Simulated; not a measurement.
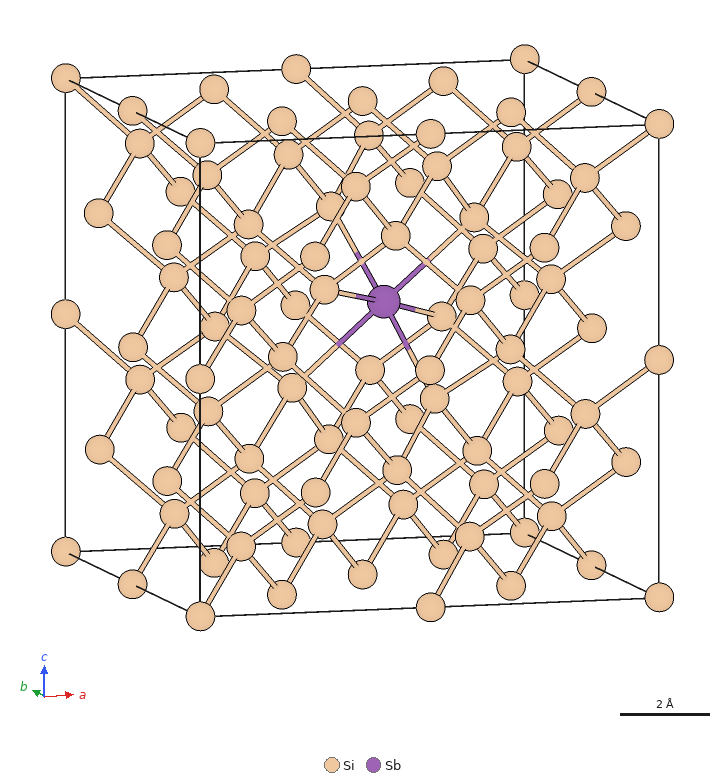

The input geometry (ball-and-stick view of the cell of the calculation, seen slightly off an axis). An atom can appear more than once, as a periodic image. Near neighbours in the periodic cell (some may lie outside the picture): Si has 4 Si at 2.35 to 2.36 Å; Si has 1 Sb at 2.83 to 2.87 Å and 3 Si at 2.35 to 2.36 Å; Sb has 6 Si at 2.83 to 2.87 Å.

## Nudged elastic band of SbSi62 (charge −1) (part 1 of 2)

- system: SbSi62 (defect cell, 63 atoms in the cell, total charge −1)
- method: DFT, PBEsol, PAW, plane waves

The run did not end well.

**The input**
```yaml
crystal:
  lattice:
    - [10.865579, 0.000000, 0.000000]
    - [0.000000, 10.865579, 0.000000]
    - [0.000000, 0.000000, 10.865579]
  atoms:
    - { symbol: Si, position: [0.001283, 0.000899, 0.000827] }
    - { symbol: Si, position: [0.000288, 0.999716, 0.502478] }
    - { symbol: Si, position: [0.000285, 0.502154, 0.999966] }
    - { symbol: Si, position: [0.001070, 0.500912, 0.500739] }
    - { symbol: Si, position: [0.502758, 0.999700, 0.999942] }
    - { symbol: Si, position: [0.501308, 0.000578, 0.500857] }
    - { symbol: Si, position: [0.501172, 0.500829, 0.000738] }
    - { symbol: Si, position: [0.126609, 0.126099, 0.126251] }
    - { symbol: Si, position: [0.127551, 0.127077, 0.624553] }
    - { symbol: Si, position: [0.127589, 0.624588, 0.127108] }
    - { symbol: Si, position: [0.126718, 0.625972, 0.626219] }
    - { symbol: Si, position: [0.625035, 0.127059, 0.127091] }
    - { symbol: Si, position: [0.626451, 0.126322, 0.626154] }
    - { symbol: Si, position: [0.626604, 0.626058, 0.126284] }
    - { symbol: Si, position: [0.252495, 0.251966, 0.002120] }
    - { symbol: Si, position: [0.255326, 0.254837, 0.503935] }
    - { symbol: Si, position: [0.250929, 0.750860, 0.001250] }
    - { symbol: Si, position: [0.252640, 0.750041, 0.500408] }
    - { symbol: Si, position: [0.751299, 0.250461, 0.001153] }
    - { symbol: Si, position: [0.750519, 0.252112, 0.500239] }
    - { symbol: Si, position: [0.750377, 0.749930, 0.998728] }
    - { symbol: Si, position: [0.745005, 0.744285, 0.502695] }
    - { symbol: Si, position: [0.377504, 0.377015, 0.128461] }
    - { symbol: Si, position: [0.383602, 0.383231, 0.623212] }
    - { symbol: Si, position: [0.376470, 0.876234, 0.125985] }
    - { symbol: Si, position: [0.376901, 0.874960, 0.626651] }
    - { symbol: Si, position: [0.876772, 0.375895, 0.125908] }
    - { symbol: Si, position: [0.875376, 0.376476, 0.626422] }
    - { symbol: Si, position: [0.875432, 0.875003, 0.124929] }
    - { symbol: Si, position: [0.872586, 0.872082, 0.623248] }
    - { symbol: Si, position: [0.252632, 0.002046, 0.252213] }
    - { symbol: Si, position: [0.250985, 0.001142, 0.750913] }
    - { symbol: Si, position: [0.255239, 0.503726, 0.254859] }
    - { symbol: Si, position: [0.252493, 0.500059, 0.750316] }
    - { symbol: Si, position: [0.751370, 0.001219, 0.250527] }
    - { symbol: Si, position: [0.750288, 0.998594, 0.749808] }
    - { symbol: Si, position: [0.750738, 0.500198, 0.252094] }
    - { symbol: Si, position: [0.745013, 0.502737, 0.744900] }
    - { symbol: Si, position: [0.377630, 0.128441, 0.377173] }
    - { symbol: Si, position: [0.376502, 0.125762, 0.876442] }
    - { symbol: Si, position: [0.383581, 0.623098, 0.383108] }
    - { symbol: Si, position: [0.376712, 0.626620, 0.875148] }
    - { symbol: Si, position: [0.876803, 0.125836, 0.376142] }
    - { symbol: Si, position: [0.875334, 0.124932, 0.874790] }
    - { symbol: Si, position: [0.875684, 0.626780, 0.376148] }
    - { symbol: Si, position: [0.872809, 0.623338, 0.872452] }
    - { symbol: Si, position: [0.002507, 0.252016, 0.252205] }
    - { symbol: Si, position: [0.001600, 0.250575, 0.750825] }
    - { symbol: Si, position: [0.001814, 0.750959, 0.250423] }
    - { symbol: Si, position: [0.999078, 0.749865, 0.749904] }
    - { symbol: Si, position: [0.504324, 0.254834, 0.254829] }
    - { symbol: Si, position: [0.500499, 0.252037, 0.750259] }
    - { symbol: Si, position: [0.500808, 0.750131, 0.252228] }
    - { symbol: Si, position: [0.503291, 0.744331, 0.744715] }
    - { symbol: Si, position: [0.128859, 0.377041, 0.377175] }
    - { symbol: Si, position: [0.126286, 0.375982, 0.876401] }
    - { symbol: Si, position: [0.126452, 0.876298, 0.376112] }
    - { symbol: Si, position: [0.125352, 0.874927, 0.874932] }
    - { symbol: Si, position: [0.623635, 0.383232, 0.383064] }
    - { symbol: Si, position: [0.626883, 0.376311, 0.875110] }
    - { symbol: Si, position: [0.627182, 0.875090, 0.376381] }
    - { symbol: Si, position: [0.623771, 0.872214, 0.872283] }
    - { symbol: Sb, position: [0.566316, 0.565629, 0.565626] }
  symmetry: { detect: false }
kpoints:
  mp_grid: { grid: [1, 1, 1], shift: [0.25, 0.25, 0.25] }
hamiltonian:
  xc: pbesol
total_charge: -1
scf:
  occupations: { method: fermi_dirac, width: 0.01 }
neb:
  images: 5
  f_tol: 0.06
  max_iterations: 90
  relax_end_points: true
  final_atoms:
    - { symbol: Si, position: [0.001283, 0.000899, 0.000827] }
    - { symbol: Si, position: [0.000288, 0.999716, 0.502478] }
    - { symbol: Si, position: [0.000285, 0.502154, 0.999966] }
    - { symbol: Si, position: [0.001070, 0.500912, 0.500739] }
    - { symbol: Si, position: [0.502758, 0.999700, 0.999942] }
    - { symbol: Si, position: [0.501308, 0.000578, 0.500857] }
    - { symbol: Si, position: [0.501172, 0.500829, 0.000738] }
    - { symbol: Si, position: [0.126609, 0.126099, 0.126251] }
    - { symbol: Si, position: [0.127551, 0.127077, 0.624553] }
    - { symbol: Si, position: [0.127589, 0.624588, 0.127108] }
    - { symbol: Si, position: [0.126718, 0.625972, 0.626219] }
    - { symbol: Si, position: [0.625035, 0.127059, 0.127091] }
    - { symbol: Si, position: [0.626451, 0.126322, 0.626154] }
    - { symbol: Si, position: [0.626604, 0.626058, 0.126284] }
    - { symbol: Si, position: [0.252495, 0.251966, 0.002120] }
    - { symbol: Si, position: [0.255326, 0.254837, 0.503935] }
    - { symbol: Si, position: [0.250929, 0.750860, 0.001250] }
    - { symbol: Si, position: [0.252640, 0.750041, 0.500408] }
    - { symbol: Si, position: [0.751299, 0.250461, 0.001153] }
    - { symbol: Si, position: [0.750519, 0.252112, 0.500239] }
    - { symbol: Si, position: [0.750377, 0.749930, 0.998728] }
    - { symbol: Si, position: [0.745005, 0.744285, 0.502695] }
    - { symbol: Si, position: [0.377504, 0.377015, 0.128461] }
    - { symbol: Si, position: [0.383602, 0.383231, 0.623212] }
    - { symbol: Si, position: [0.376470, 0.876234, 0.125985] }
    - { symbol: Si, position: [0.376901, 0.874960, 0.626651] }
    - { symbol: Si, position: [0.876772, 0.375895, 0.125908] }
    - { symbol: Si, position: [0.875376, 0.376476, 0.626422] }
    - { symbol: Si, position: [0.875432, 0.875003, 0.124929] }
    - { symbol: Si, position: [0.872586, 0.872082, 0.623248] }
    - { symbol: Si, position: [0.252632, 0.002046, 0.252213] }
    - { symbol: Si, position: [0.250985, 0.001142, 0.750913] }
    - { symbol: Si, position: [0.255239, 0.503726, 0.254859] }
    - { symbol: Si, position: [0.252493, 0.500059, 0.750316] }
    - { symbol: Si, position: [0.751370, 0.001219, 0.250527] }
    - { symbol: Si, position: [0.750288, 0.998594, 0.749808] }
    - { symbol: Si, position: [0.750738, 0.500198, 0.252094] }
    - { symbol: Si, position: [0.745013, 0.502737, 0.744900] }
    - { symbol: Si, position: [0.377630, 0.128441, 0.377173] }
    - { symbol: Si, position: [0.376502, 0.125762, 0.876442] }
    - { symbol: Si, position: [0.383581, 0.623098, 0.383108] }
    - { symbol: Si, position: [0.376712, 0.626620, 0.875148] }
    - { symbol: Si, position: [0.876803, 0.125836, 0.376142] }
    - { symbol: Si, position: [0.875334, 0.124932, 0.874790] }
    - { symbol: Si, position: [0.875684, 0.626780, 0.376148] }
    - { symbol: Si, position: [0.872809, 0.623338, 0.872452] }
    - { symbol: Si, position: [0.002507, 0.252016, 0.252205] }
    - { symbol: Si, position: [0.001600, 0.250575, 0.750825] }
    - { symbol: Si, position: [0.001814, 0.750959, 0.250423] }
    - { symbol: Si, position: [0.999078, 0.749865, 0.749904] }
    - { symbol: Si, position: [0.504324, 0.254834, 0.254829] }
    - { symbol: Si, position: [0.500499, 0.252037, 0.750259] }
    - { symbol: Si, position: [0.500808, 0.750131, 0.252228] }
    - { symbol: Si, position: [0.503291, 0.744331, 0.744715] }
    - { symbol: Si, position: [0.128859, 0.377041, 0.377175] }
    - { symbol: Si, position: [0.126286, 0.375982, 0.876401] }
    - { symbol: Si, position: [0.126452, 0.876298, 0.376112] }
    - { symbol: Si, position: [0.125352, 0.874927, 0.874932] }
    - { symbol: Si, position: [0.623635, 0.383232, 0.383064] }
    - { symbol: Si, position: [0.626883, 0.376311, 0.875110] }
    - { symbol: Si, position: [0.627182, 0.875090, 0.376381] }
    - { symbol: Si, position: [0.623771, 0.872214, 0.872283] }
    - { symbol: Sb, position: [0.500000, 0.500000, 0.500000] }
```

Run on 1 × NVIDIA H100 80GB HBM3, 4 threads of AMD EPYC, 45 GiB of memory available, shared host.

Command:
```bash
dft run in.yaml --threads 4 --pin off --max-ram 42750MiB --runs-dir r --events-out ev --progress --plain --backend cuda --devices 0, --max-vram 37GiB
```

**Output**
```
Pseudopotentials: kind: paw
Functional definition: PBEsol
  exchange = pbesol_x
  correlation = pbesol_c
parallel-image band execution: 3 concurrent image workers
NEB image 0
Crystal: 63 atoms, lattice volume = 1282.799 Å³
Basis set: ecut = 420 eV, 25173 PW (Γ), exchange–correlation on 150×150×150 points (8 copies of the dense FFT grid, shifted against one another)
Bands: 195, of which v1, the nominal top of the filled ones, is band 132 counted from 1 (131 counted from 0)
Symmetry: 1 space group operations
k-points: 1
Non-local potential: Si, projectors of the file, l = 0: 2, l = 1: 2, l = 2: 2
Non-local potential: Sb, projectors of the file, l = 0: 2, l = 1: 2, l = 2: 2, l = 3: 2
PAW form: soft (Blöchl's): semilocal exchange-correlation on the pseudo side does not see the compensation charge
PAW frozen core: Si, regenerated for the run's functional, and the local potential with it (the file was generated under x = pbe(κ = 0.804, μ = 0.2195149727645171), c = pbe(β = 0.06672455060314922))
PAW frozen core: Sb, regenerated for the run's functional, and the local potential with it (the file was generated under x = pbe(κ = 0.804, μ = 0.2195149727645171), c = pbe(β = 0.06672455060314922))
PAW one-centre angular grid: Si, 110 points (default); XC on 64 Gauss nodes
PAW one-centre angular grid: Sb, 590 points (default); XC on 64 Gauss nodes
Initial density: superposition of atomic densities (neutral atoms scaled as one to the charged cell's electrons: chi_scale 0, normalization atom), corrected by the library's trained network
Initial wavefunctions: pseudopotential atomic-orbital guess
Functional: x = pbesol(κ = 0.804, μ = 0.12345679012345678), c = pbesol(β = 0.046)
SCF iter   1: F=—  HF=-44931.429194 eV  |F-HF|=—  |Δ(HF+E_count)|=         —  Δρ=4.81e-3  dr2=4.28e-1  ethr=1.77e-3  ⟨swp⟩=6.0  Hψ=894  notcnv=0  defer=39
preconditioner: auto → Kerker (q_TF=auto, 2.096 Å⁻¹)  [metal: Δε(μ)=0.007 eV  Ē_g=7.710 eV  σ=0.010 eV  W_gap=0.17  n_scr=202 (ndim 8)  ℏωp=16.5 eV  f_vac=0.000  D(μ)=97.27/eV (n_scr^D=1140)]
SCF iter   2: F=—  HF=-44931.361195 eV  |F-HF|=—  |Δ(HF+E_count)|=   6.80e-2  Δρ=2.77e-3  dr2=1.68e-1  ethr=1.62e-4  ⟨swp⟩=1.0  Hψ=225  notcnv=0  defer=55
SCF iter   3: F=—  HF=-44931.321297 eV  |F-HF|=—  |Δ(HF+E_count)|=   3.99e-2  Δρ=7.04e-4  dr2=1.63e-2  ethr=6.36e-5  ⟨swp⟩=2.0  Hψ=278  notcnv=0  defer=56
SCF iter   4: F=—  HF=-44931.319930 eV  |F-HF|=—  |Δ(HF+E_count)|=   1.37e-3  Δρ=3.41e-4  dr2=3.29e-3  ethr=6.17e-6  ⟨swp⟩=2.0  Hψ=140  notcnv=0  defer=56
SCF iter   5: F=—  HF=-44931.319104 eV  |F-HF|=—  |Δ(HF+E_count)|=   8.26e-4  Δρ=1.04e-4  dr2=2.82e-4  ethr=1.25e-6  ⟨swp⟩=3.0  Hψ=250  notcnv=0  defer=56
SCF iter   6: F=—  HF=-44931.322184 eV  |F-HF|=—  |Δ(HF+E_count)|=   3.08e-3  Δρ=2.28e-5  dr2=2.64e-5  ethr=1.07e-7  ⟨swp⟩=2.0  Hψ=272  notcnv=0  defer=56
SCF iter   7: F=—  HF=-44931.321176 eV  |F-HF|=—  |Δ(HF+E_count)|=   1.01e-3  Δρ=9.74e-6  dr2=3.69e-6  ethr=1.00e-8  ⟨swp⟩=2.0  Hψ=272  notcnv=0  defer=56
SCF iter   8: F=—  HF=-44931.321175 eV  |F-HF|=—  |Δ(HF+E_count)|=   5.94e-7  Δρ=6.58e-6  dr2=1.54e-6  ethr=1.40e-9  ⟨swp⟩=2.0  Hψ=272  notcnv=0  defer=56
SCF iter   9: F=—  HF=-44931.321175 eV  |F-HF|=—  |Δ(HF+E_count)|=   6.68e-8  Δρ=3.01e-6  dr2=3.22e-7  ethr=5.82e-10  ⟨swp⟩=2.0  Hψ=141  notcnv=0  defer=56
SCF iter  10: F=-44931.321175 eV  HF=-44931.321175 eV  |F-HF|=1.89e-8  |Δ(HF+E_count)|=   6.58e-9  Δρ=7.80e-7  dr2=2.68e-8  ethr=3.79e-11  ⟨swp⟩=4.0  Hψ=555  notcnv=0
SCF 1 converged in 10 iterations: F = -44931.321175 eV  dr2 = 2.68e-8
  greatest PAW one-centre occupation: 0.996 electrons in one spin orbital (limit 2), on the Sb atom at site 62 (counted from 0), in its partial waves of l = 2
NSCF: frozen V_eff on 1 k-points
NEB image 6
```

The PBEsol path search behind this (63 atoms in its input) lasted 15 s of wall time on one NVIDIA H100 GPU, with 4 threads of AMD EPYC 7R13. The machine was shared, so the time is rough. The program was a development build.
